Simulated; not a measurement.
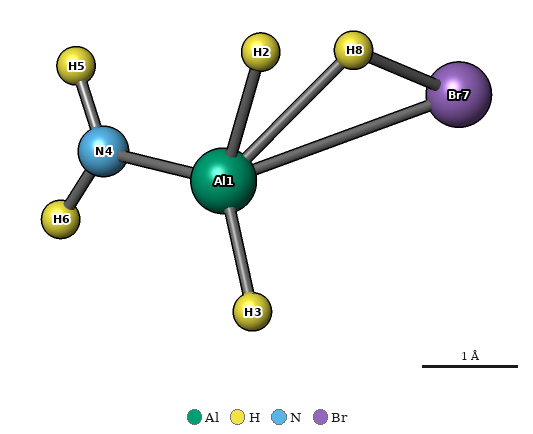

*The starting structure (ball-and-stick view, seen at a tilt; atoms are numbered from 1 in the order of the input). Sticks mark near contacts.*

Bond lengths as drawn: Al–Br 2.75 Å, Al–H 1.56 to 1.96 Å, Al–N 1.76 Å, Br–H 1.62 Å and H–N 1.00 Å.

## Molecular dynamics, with input and output: AlNH$_{5}$Br (part 1 of 5)

AlNH$_{5}$Br, computed with RHF/def2-SVP.

It belongs to a series of runs on one base structure; here: dynamics from the highest image of the converged band. Figures and captions count atoms from 1; the log counts them from 0 in places.

## The program's output
```
Engine: dft, aarch64-unknown-linux-gnu
Functional definition: HF
  exchange = exact_x
  correlation = 0
931 factors; integrals over basis functions are off by at most 5.5e-4 eV
mean field evaluation 1: about -78128.2824 eV, gradient 3.3e1 eV
mean field evaluation 2: about -78128.3142 eV, gradient 3.3e1 eV
mean field evaluation 4: about -78130.9614 eV, gradient 2.3e0 eV
mean field evaluation 8: about -78130.9873 eV, gradient 1.4e-1 eV
mean field -78130.98738876 eV, -2871.2608274516 hartree, gradient 1.9e-5 eV, S^2 0.000000; 0 other end points of the search recorded, 0 dependent functions left out
the calculation of the forces begins
reference -78130.98738876 eV, -2871.2608274516 hartree; 30, 30 occupied and 59, 59 virtual orbitals, 931 factors
md step     0: t =     0.00 fs  T =   300.0 K  F+E_penalty+E_count = -78130.98738876 eV  E_kin = 0.232668 eV  conserved = -78130.75472076 eV  (34 SCF iters)
these checks for a lower state are left out or cut short: starts, cluster_reference, orbital_swaps, neighbouring_geometries, increment
931 factors; integrals over basis functions are off by at most 5.8e-4 eV
mean field evaluation 16: about -78130.9836 eV, gradient 2.6e-3 eV
mean field -78130.98362177 eV, -2871.2606890174 hartree, gradient 2.3e-5 eV, S^2 0.000000; 0 other end points of the search recorded, 0 dependent functions left out
the calculation of the forces begins
reference -78130.98362177 eV, -2871.2606890174 hartree; 30, 30 occupied and 59, 59 virtual orbitals, 931 factors
md step     1: t =     0.50 fs  T =   295.2 K  F+E_penalty+E_count = -78130.98362177 eV  E_kin = 0.228983 eV  conserved = -78130.75463901 eV  (25 SCF iters)
[... from here on the SCF iterations and repeated set-up lines of each step are left out, up to the last step ...]
md step     2: t =     1.00 fs  T =   282.5 K  F+E_penalty+E_count = -78130.97354697 eV  E_kin = 0.219099 eV  conserved = -78130.75444785 eV  (26 SCF iters)
md step     3: t =     1.50 fs  T =   265.5 K  F+E_penalty+E_count = -78130.96014000 eV  E_kin = 0.205907 eV  conserved = -78130.75423336 eV  (25 SCF iters)
md step     4: t =     2.00 fs  T =   248.5 K  F+E_penalty+E_count = -78130.94677817 eV  E_kin = 0.192704 eV  conserved = -78130.75407395 eV  (25 SCF iters)
md step     5: t =     2.50 fs  T =   234.6 K  F+E_penalty+E_count = -78130.93598982 eV  E_kin = 0.181971 eV  conserved = -78130.75401834 eV  (26 SCF iters)
md step     6: t =     3.00 fs  T =   225.1 K  F+E_penalty+E_count = -78130.92866373 eV  E_kin = 0.174586 eV  conserved = -78130.75407738 eV  (25 SCF iters)
md step     7: t =     3.50 fs  T =   218.8 K  F+E_penalty+E_count = -78130.92387766 eV  E_kin = 0.169656 eV  conserved = -78130.75422154 eV  (25 SCF iters)
md step     8: t =     4.00 fs  T =   212.7 K  F+E_penalty+E_count = -78130.91938470 eV  E_kin = 0.165000 eV  conserved = -78130.75438465 eV  (25 SCF iters)
md step     9: t =     4.50 fs  T =   204.0 K  F+E_penalty+E_count = -78130.91267862 eV  E_kin = 0.158199 eV  conserved = -78130.75448000 eV  (25 SCF iters)
md step    10: t =     5.00 fs  T =   190.7 K  F+E_penalty+E_count = -78130.90235132 eV  E_kin = 0.147915 eV  conserved = -78130.75443646 eV  (26 SCF iters)
md step    11: t =     5.50 fs  T =   174.0 K  F+E_penalty+E_count = -78130.88915905 eV  E_kin = 0.134911 eV  conserved = -78130.75424776 eV  (25 SCF iters)
md step    12: t =     6.00 fs  T =   157.4 K  F+E_penalty+E_count = -78130.87605901 eV  E_kin = 0.122058 eV  conserved = -78130.75400076 eV  (25 SCF iters)
md step    13: t =     6.50 fs  T =   145.7 K  F+E_penalty+E_count = -78130.86684310 eV  E_kin = 0.113004 eV  conserved = -78130.75383926 eV  (25 SCF iters)
md step    14: t =     7.00 fs  T =   142.0 K  F+E_penalty+E_count = -78130.86396043 eV  E_kin = 0.110094 eV  conserved = -78130.75386662 eV  (25 SCF iters)
md step    15: t =     7.50 fs  T =   145.6 K  F+E_penalty+E_count = -78130.86697604 eV  E_kin = 0.112911 eV  conserved = -78130.75406507 eV  (25 SCF iters)
md step    16: t =     8.00 fs  T =   152.8 K  F+E_penalty+E_count = -78130.87283620 eV  E_kin = 0.118526 eV  conserved = -78130.75431025 eV  (25 SCF iters)
md step    17: t =     8.50 fs  T =   158.9 K  F+E_penalty+E_count = -78130.87773055 eV  E_kin = 0.123266 eV  conserved = -78130.75446500 eV  (27 SCF iters)
md step    18: t =     9.00 fs  T =   160.8 K  F+E_penalty+E_count = -78130.87919169 eV  E_kin = 0.124730 eV  conserved = -78130.75446160 eV  (26 SCF iters)
md step    19: t =     9.50 fs  T =   158.4 K  F+E_penalty+E_count = -78130.87718619 eV  E_kin = 0.122868 eV  conserved = -78130.75431820 eV  (26 SCF iters)
md step    20: t =    10.00 fs  T =   154.5 K  F+E_penalty+E_count = -78130.87389423 eV  E_kin = 0.119790 eV  conserved = -78130.75410433 eV  (26 SCF iters)
md step    21: t =    10.50 fs  T =   153.1 K  F+E_penalty+E_count = -78130.87264899 eV  E_kin = 0.118749 eV  conserved = -78130.75390004 eV  (26 SCF iters)
md step    22: t =    11.00 fs  T =   158.5 K  F+E_penalty+E_count = -78130.87667682 eV  E_kin = 0.122910 eV  conserved = -78130.75376699 eV  (26 SCF iters)
md step    23: t =    11.50 fs  T =   173.2 K  F+E_penalty+E_count = -78130.88810134 eV  E_kin = 0.134364 eV  conserved = -78130.75373737 eV  (27 SCF iters)
md step    24: t =    12.00 fs  T =   198.1 K  F+E_penalty+E_count = -78130.90743193 eV  E_kin = 0.153622 eV  conserved = -78130.75380959 eV  (32 SCF iters)
md step    25: t =    12.50 fs  T =   231.7 K  F+E_penalty+E_count = -78130.93361338 eV  E_kin = 0.179662 eV  conserved = -78130.75395104 eV  (34 SCF iters)
md step    26: t =    13.00 fs  T =   271.4 K  F+E_penalty+E_count = -78130.96459351 eV  E_kin = 0.210484 eV  conserved = -78130.75410981 eV  (31 SCF iters)
md step    27: t =    13.50 fs  T =   314.6 K  F+E_penalty+E_count = -78130.99819955 eV  E_kin = 0.243955 eV  conserved = -78130.75424420 eV  (31 SCF iters)
md step    28: t =    14.00 fs  T =   359.1 K  F+E_penalty+E_count = -78131.03286175 eV  E_kin = 0.278499 eV  conserved = -78130.75436242 eV  (31 SCF iters)
md step    29: t =    14.50 fs  T =   403.6 K  F+E_penalty+E_count = -78131.06758518 eV  E_kin = 0.313046 eV  conserved = -78130.75453965 eV  (31 SCF iters)
md step    30: t =    15.00 fs  T =   446.3 K  F+E_penalty+E_count = -78131.10096488 eV  E_kin = 0.346113 eV  conserved = -78130.75485142 eV  (31 SCF iters)
md step    31: t =    15.50 fs  T =   483.6 K  F+E_penalty+E_count = -78131.13029220 eV  E_kin = 0.375093 eV  conserved = -78130.75519884 eV  (31 SCF iters)
md step    32: t =    16.00 fs  T =   513.1 K  F+E_penalty+E_count = -78131.15316333 eV  E_kin = 0.397969 eV  conserved = -78130.75519462 eV  (31 SCF iters)
md step    33: t =    16.50 fs  T =   539.4 K  F+E_penalty+E_count = -78131.17278136 eV  E_kin = 0.418314 eV  conserved = -78130.75446742 eV  (31 SCF iters)
md step    34: t =    17.00 fs  T =   578.6 K  F+E_penalty+E_count = -78131.20214053 eV  E_kin = 0.448734 eV  conserved = -78130.75340614 eV  (31 SCF iters)
md step    35: t =    17.50 fs  T =   650.0 K  F+E_penalty+E_count = -78131.25732679 eV  E_kin = 0.504120 eV  conserved = -78130.75320719 eV  (31 SCF iters)
md step    36: t =    18.00 fs  T =   756.1 K  F+E_penalty+E_count = -78131.34079560 eV  E_kin = 0.586396 eV  conserved = -78130.75440000 eV  (33 SCF iters)
md step    37: t =    18.50 fs  T =   875.0 K  F+E_penalty+E_count = -78131.43457691 eV  E_kin = 0.678605 eV  conserved = -78130.75597156 eV  (33 SCF iters)
md step    38: t =    19.00 fs  T =   977.1 K  F+E_penalty+E_count = -78131.51448877 eV  E_kin = 0.757789 eV  conserved = -78130.75669999 eV  (32 SCF iters)
md step    39: t =    19.50 fs  T =  1046.5 K  F+E_penalty+E_count = -78131.56801072 eV  E_kin = 0.811640 eV  conserved = -78130.75637087 eV  (32 SCF iters)
md step    40: t =    20.00 fs  T =  1087.1 K  F+E_penalty+E_count = -78131.59855350 eV  E_kin = 0.843075 eV  conserved = -78130.75547837 eV  (32 SCF iters)
md step    41: t =    20.50 fs  T =  1114.4 K  F+E_penalty+E_count = -78131.61885026 eV  E_kin = 0.864307 eV  conserved = -78130.75454297 eV  (32 SCF iters)
md step    42: t =    21.00 fs  T =  1146.5 K  F+E_penalty+E_count = -78131.64302412 eV  E_kin = 0.889167 eV  conserved = -78130.75385737 eV  (32 SCF iters)
md step    43: t =    21.50 fs  T =  1196.8 K  F+E_penalty+E_count = -78131.68169433 eV  E_kin = 0.928153 eV  conserved = -78130.75354101 eV  (32 SCF iters)
md step    44: t =    22.00 fs  T =  1271.5 K  F+E_penalty+E_count = -78131.73977546 eV  E_kin = 0.986118 eV  conserved = -78130.75365748 eV  (32 SCF iters)
md step    45: t =    22.50 fs  T =  1368.1 K  F+E_penalty+E_count = -78131.81535679 eV  E_kin = 1.061069 eV  conserved = -78130.75428769 eV  (31 SCF iters)
md step    46: t =    23.00 fs  T =  1474.0 K  F+E_penalty+E_count = -78131.89866372 eV  E_kin = 1.143177 eV  conserved = -78130.75548651 eV  (32 SCF iters)
md step    47: t =    23.50 fs  T =  1566.5 K  F+E_penalty+E_count = -78131.97192840 eV  E_kin = 1.214904 eV  conserved = -78130.75702450 eV  (35 SCF iters)
md step    48: t =    24.00 fs  T =  1619.7 K  F+E_penalty+E_count = -78132.01411660 eV  E_kin = 1.256165 eV  conserved = -78130.75795186 eV  (32 SCF iters)
md step    49: t =    24.50 fs  T =  1623.8 K  F+E_penalty+E_count = -78132.01607149 eV  E_kin = 1.259335 eV  conserved = -78130.75673673 eV  (31 SCF iters)
md step    50: t =    25.00 fs  T =  1608.9 K  F+E_penalty+E_count = -78132.00120467 eV  E_kin = 1.247814 eV  conserved = -78130.75339097 eV  (30 SCF iters)
md step    51: t =    25.50 fs  T =  1636.1 K  F+E_penalty+E_count = -78132.02043130 eV  E_kin = 1.268868 eV  conserved = -78130.75156368 eV  (32 SCF iters)
md step    52: t =    26.00 fs  T =  1734.9 K  F+E_penalty+E_count = -78132.09954645 eV  E_kin = 1.345509 eV  conserved = -78130.75403734 eV  (32 SCF iters)
md step    53: t =    26.50 fs  T =  1863.2 K  F+E_penalty+E_count = -78132.20274534 eV  E_kin = 1.445043 eV  conserved = -78130.75770254 eV  (32 SCF iters)
md step    54: t =    27.00 fs  T =  1954.1 K  F+E_penalty+E_count = -78132.27435114 eV  E_kin = 1.515532 eV  conserved = -78130.75881868 eV  (31 SCF iters)
md step    55: t =    27.50 fs  T =  1980.1 K  F+E_penalty+E_count = -78132.29315329 eV  E_kin = 1.535695 eV  conserved = -78130.75745847 eV  (31 SCF iters)
md step    56: t =    28.00 fs  T =  1960.8 K  F+E_penalty+E_count = -78132.27606921 eV  E_kin = 1.520730 eV  conserved = -78130.75533921 eV  (32 SCF iters)
md step    57: t =    28.50 fs  T =  1934.9 K  F+E_penalty+E_count = -78132.25425099 eV  E_kin = 1.500609 eV  conserved = -78130.75364181 eV  (31 SCF iters)
md step    58: t =    29.00 fs  T =  1935.7 K  F+E_penalty+E_count = -78132.25402937 eV  E_kin = 1.501226 eV  conserved = -78130.75280374 eV  (32 SCF iters)
md step    59: t =    29.50 fs  T =  1980.2 K  F+E_penalty+E_count = -78132.28871876 eV  E_kin = 1.535802 eV  conserved = -78130.75291655 eV  (32 SCF iters)
md step    60: t =    30.00 fs  T =  2066.2 K  F+E_penalty+E_count = -78132.35642632 eV  E_kin = 1.602455 eV  conserved = -78130.75397179 eV  (32 SCF iters)
md step    61: t =    30.50 fs  T =  2171.9 K  F+E_penalty+E_count = -78132.44028031 eV  E_kin = 1.684451 eV  conserved = -78130.75582958 eV  (32 SCF iters)
md step    62: t =    31.00 fs  T =  2261.1 K  F+E_penalty+E_count = -78132.51153573 eV  E_kin = 1.753622 eV  conserved = -78130.75791411 eV  (32 SCF iters)
md step    63: t =    31.50 fs  T =  2296.6 K  F+E_penalty+E_count = -78132.53996853 eV  E_kin = 1.781155 eV  conserved = -78130.75881346 eV  (32 SCF iters)
md step    64: t =    32.00 fs  T =  2268.3 K  F+E_penalty+E_count = -78132.51599895 eV  E_kin = 1.759194 eV  conserved = -78130.75680510 eV  (31 SCF iters)
md step    65: t =    32.50 fs  T =  2218.7 K  F+E_penalty+E_count = -78132.47342016 eV  E_kin = 1.720762 eV  conserved = -78130.75265848 eV  (33 SCF iters)
md step    66: t =    33.00 fs  T =  2220.5 K  F+E_penalty+E_count = -78132.47321937 eV  E_kin = 1.722137 eV  conserved = -78130.75108260 eV  (32 SCF iters)
md step    67: t =    33.50 fs  T =  2299.5 K  F+E_penalty+E_count = -78132.53762497 eV  E_kin = 1.783411 eV  conserved = -78130.75421434 eV  (32 SCF iters)
md step    68: t =    34.00 fs  T =  2403.7 K  F+E_penalty+E_count = -78132.62208208 eV  E_kin = 1.864246 eV  conserved = -78130.75783585 eV  (31 SCF iters)
md step    69: t =    34.50 fs  T =  2466.4 K  F+E_penalty+E_count = -78132.67143283 eV  E_kin = 1.912862 eV  conserved = -78130.75857054 eV  (31 SCF iters)
md step    70: t =    35.00 fs  T =  2467.0 K  F+E_penalty+E_count = -78132.67040723 eV  E_kin = 1.913334 eV  conserved = -78130.75707326 eV  (34 SCF iters)
md step    71: t =    35.50 fs  T =  2429.0 K  F+E_penalty+E_count = -78132.63892860 eV  E_kin = 1.883861 eV  conserved = -78130.75506736 eV  (31 SCF iters)
md step    72: t =    36.00 fs  T =  2390.2 K  F+E_penalty+E_count = -78132.60732065 eV  E_kin = 1.853779 eV  conserved = -78130.75354196 eV  (32 SCF iters)
md step    73: t =    36.50 fs  T =  2381.5 K  F+E_penalty+E_count = -78132.59981827 eV  E_kin = 1.846987 eV  conserved = -78130.75283164 eV  (32 SCF iters)
md step    74: t =    37.00 fs  T =  2417.6 K  F+E_penalty+E_count = -78132.62800154 eV  E_kin = 1.874964 eV  conserved = -78130.75303720 eV  (34 SCF iters)
md step    75: t =    37.50 fs  T =  2494.2 K  F+E_penalty+E_count = -78132.68862885 eV  E_kin = 1.934428 eV  conserved = -78130.75420082 eV  (34 SCF iters)
md step    76: t =    38.00 fs  T =  2587.9 K  F+E_penalty+E_count = -78132.76328287 eV  E_kin = 2.007109 eV  conserved = -78130.75617338 eV  (34 SCF iters)
md step    77: t =    38.50 fs  T =  2660.9 K  F+E_penalty+E_count = -78132.82186360 eV  E_kin = 2.063661 eV  conserved = -78130.75820217 eV  (33 SCF iters)
md step    78: t =    39.00 fs  T =  2678.3 K  F+E_penalty+E_count = -78132.83575948 eV  E_kin = 2.077178 eV  conserved = -78130.75858151 eV  (34 SCF iters)
md step    79: t =    39.50 fs  T =  2639.9 K  F+E_penalty+E_count = -78132.80332022 eV  E_kin = 2.047436 eV  conserved = -78130.75588377 eV  (34 SCF iters)
md step    80: t =    40.00 fs  T =  2597.7 K  F+E_penalty+E_count = -78132.76685810 eV  E_kin = 2.014655 eV  conserved = -78130.75220340 eV  (34 SCF iters)
md step    81: t =    40.50 fs  T =  2612.9 K  F+E_penalty+E_count = -78132.77882380 eV  E_kin = 2.026480 eV  conserved = -78130.75234414 eV  (34 SCF iters)
md step    82: t =    41.00 fs  T =  2683.1 K  F+E_penalty+E_count = -78132.83696203 eV  E_kin = 2.080911 eV  conserved = -78130.75605104 eV  (33 SCF iters)
md step    83: t =    41.50 fs  T =  2745.3 K  F+E_penalty+E_count = -78132.88762965 eV  E_kin = 2.129115 eV  conserved = -78130.75851442 eV  (40 SCF iters)
md step    84: t =    42.00 fs  T =  2750.5 K  F+E_penalty+E_count = -78132.89115577 eV  E_kin = 2.133145 eV  conserved = -78130.75801064 eV  (39 SCF iters)
md step    85: t =    42.50 fs  T =  2700.9 K  F+E_penalty+E_count = -78132.85082179 eV  E_kin = 2.094739 eV  conserved = -78130.75608251 eV  (37 SCF iters)
md step    86: t =    43.00 fs  T =  2630.0 K  F+E_penalty+E_count = -78132.79399684 eV  E_kin = 2.039699 eV  conserved = -78130.75429737 eV  (39 SCF iters)
md step    87: t =    43.50 fs  T =  2572.4 K  F+E_penalty+E_count = -78132.74828738 eV  E_kin = 1.995014 eV  conserved = -78130.75327314 eV  (40 SCF iters)
md step    88: t =    44.00 fs  T =  2549.5 K  F+E_penalty+E_count = -78132.73039598 eV  E_kin = 1.977303 eV  conserved = -78130.75309286 eV  (40 SCF iters)
md step    89: t =    44.50 fs  T =  2565.7 K  F+E_penalty+E_count = -78132.74362080 eV  E_kin = 1.989885 eV  conserved = -78130.75373567 eV  (40 SCF iters)
md step    90: t =    45.00 fs  T =  2608.1 K  F+E_penalty+E_count = -78132.77789954 eV  E_kin = 2.022729 eV  conserved = -78130.75517022 eV  (36 SCF iters)
md step    91: t =    45.50 fs  T =  2648.2 K  F+E_penalty+E_count = -78132.81094827 eV  E_kin = 2.053839 eV  conserved = -78130.75710935 eV  (40 SCF iters)
md step    92: t =    46.00 fs  T =  2650.5 K  F+E_penalty+E_count = -78132.81413081 eV  E_kin = 2.055606 eV  conserved = -78130.75852475 eV  (38 SCF iters)
md step    93: t =    46.50 fs  T =  2594.0 K  F+E_penalty+E_count = -78132.76941034 eV  E_kin = 2.011779 eV  conserved = -78130.75763109 eV  (38 SCF iters)
md step    94: t =    47.00 fs  T =  2502.2 K  F+E_penalty+E_count = -78132.69455250 eV  E_kin = 1.940576 eV  conserved = -78130.75397628 eV  (38 SCF iters)
md step    95: t =    47.50 fs  T =  2441.2 K  F+E_penalty+E_count = -78132.64458505 eV  E_kin = 1.893286 eV  conserved = -78130.75129856 eV  (38 SCF iters)
md step    96: t =    48.00 fs  T =  2454.6 K  F+E_penalty+E_count = -78132.65707704 eV  E_kin = 1.903652 eV  conserved = -78130.75342540 eV  (40 SCF iters)
md step    97: t =    48.50 fs  T =  2506.8 K  F+E_penalty+E_count = -78132.70168427 eV  E_kin = 1.944164 eV  conserved = -78130.75752027 eV  (39 SCF iters)
md step    98: t =    49.00 fs  T =  2525.2 K  F+E_penalty+E_count = -78132.71751327 eV  E_kin = 1.958434 eV  conserved = -78130.75907913 eV  (39 SCF iters)
md step    99: t =    49.50 fs  T =  2474.6 K  F+E_penalty+E_count = -78132.67701973 eV  E_kin = 1.919210 eV  conserved = -78130.75780970 eV  (38 SCF iters)
md step   100: t =    50.00 fs  T =  2372.4 K  F+E_penalty+E_count = -78132.59546791 eV  E_kin = 1.839904 eV  conserved = -78130.75556360 eV  (39 SCF iters)
md step   101: t =    50.50 fs  T =  2259.0 K  F+E_penalty+E_count = -78132.50572628 eV  E_kin = 1.752017 eV  conserved = -78130.75370916 eV  (38 SCF iters)
md step   102: t =    51.00 fs  T =  2171.0 K  F+E_penalty+E_count = -78132.43651089 eV  E_kin = 1.683730 eV  conserved = -78130.75278047 eV  (38 SCF iters)
md step   103: t =    51.50 fs  T =  2127.2 K  F+E_penalty+E_count = -78132.40265240 eV  E_kin = 1.649770 eV  conserved = -78130.75288283 eV  (26 SCF iters)
md step   104: t =    52.00 fs  T =  2125.7 K  F+E_penalty+E_count = -78132.40261123 eV  E_kin = 1.648639 eV  conserved = -78130.75397233 eV  (37 SCF iters)
md step   105: t =    52.50 fs  T =  2144.7 K  F+E_penalty+E_count = -78132.41917969 eV  E_kin = 1.663316 eV  conserved = -78130.75586371 eV  (38 SCF iters)
md step   106: t =    53.00 fs  T =  2147.3 K  F+E_penalty+E_count = -78132.42327265 eV  E_kin = 1.665330 eV  conserved = -78130.75794289 eV  (38 SCF iters)
md step   107: t =    53.50 fs  T =  2096.8 K  F+E_penalty+E_count = -78132.38494445 eV  E_kin = 1.626183 eV  conserved = -78130.75876135 eV  (37 SCF iters)
md step   108: t =    54.00 fs  T =  1984.9 K  F+E_penalty+E_count = -78132.29602117 eV  E_kin = 1.539415 eV  conserved = -78130.75660658 eV  (38 SCF iters)
md step   109: t =    54.50 fs  T =  1856.7 K  F+E_penalty+E_count = -78132.19241217 eV  E_kin = 1.439978 eV  conserved = -78130.75243398 eV  (39 SCF iters)
md step   110: t =    55.00 fs  T =  1784.9 K  F+E_penalty+E_count = -78132.13539055 eV  E_kin = 1.384327 eV  conserved = -78130.75106323 eV  (36 SCF iters)
md step   111: t =    55.50 fs  T =  1792.4 K  F+E_penalty+E_count = -78132.14444458 eV  E_kin = 1.390127 eV  conserved = -78130.75431738 eV  (27 SCF iters)
md step   112: t =    56.00 fs  T =  1825.2 K  F+E_penalty+E_count = -78132.17334420 eV  E_kin = 1.415571 eV  conserved = -78130.75777354 eV  (37 SCF iters)
md step   113: t =    56.50 fs  T =  1819.0 K  F+E_penalty+E_count = -78132.16905283 eV  E_kin = 1.410760 eV  conserved = -78130.75829256 eV  (37 SCF iters)
md step   114: t =    57.00 fs  T =  1756.8 K  F+E_penalty+E_count = -78132.11924060 eV  E_kin = 1.362508 eV  conserved = -78130.75673275 eV  (35 SCF iters)
md step   115: t =    57.50 fs  T =  1663.1 K  F+E_penalty+E_count = -78132.04461721 eV  E_kin = 1.289816 eV  conserved = -78130.75480170 eV  (27 SCF iters)
md step   116: t =    58.00 fs  T =  1574.1 K  F+E_penalty+E_count = -78131.97419049 eV  E_kin = 1.220809 eV  conserved = -78130.75338143 eV  (27 SCF iters)
md step   117: t =    58.50 fs  T =  1518.4 K  F+E_penalty+E_count = -78131.93032336 eV  E_kin = 1.177596 eV  conserved = -78130.75272785 eV  (28 SCF iters)
md step   118: t =    59.00 fs  T =  1509.2 K  F+E_penalty+E_count = -78131.92341788 eV  E_kin = 1.170487 eV  conserved = -78130.75293104 eV  (27 SCF iters)
md step   119: t =    59.50 fs  T =  1542.0 K  F+E_penalty+E_count = -78131.94999447 eV  E_kin = 1.195923 eV  conserved = -78130.75407169 eV  (25 SCF iters)
md step   120: t =    60.00 fs  T =  1593.5 K  F+E_penalty+E_count = -78131.99187455 eV  E_kin = 1.235855 eV  conserved = -78130.75601952 eV  (26 SCF iters)
md step   121: t =    60.50 fs  T =  1626.6 K  F+E_penalty+E_count = -78132.01949338 eV  E_kin = 1.261538 eV  conserved = -78130.75795517 eV  (27 SCF iters)
```

Run time: the run behind this (8 atoms in its input) took 5.5 min (wall time) on one thread of Arm Neoverse V1, with a peak memory of 0.16 GiB. The command was `dft run input.yaml --threads 1 --pin off --max-ram 2048MiB --backend cpu --events-out ev --progress --plain --runs-dir out`. The host was shared with other jobs. The program was a development build.
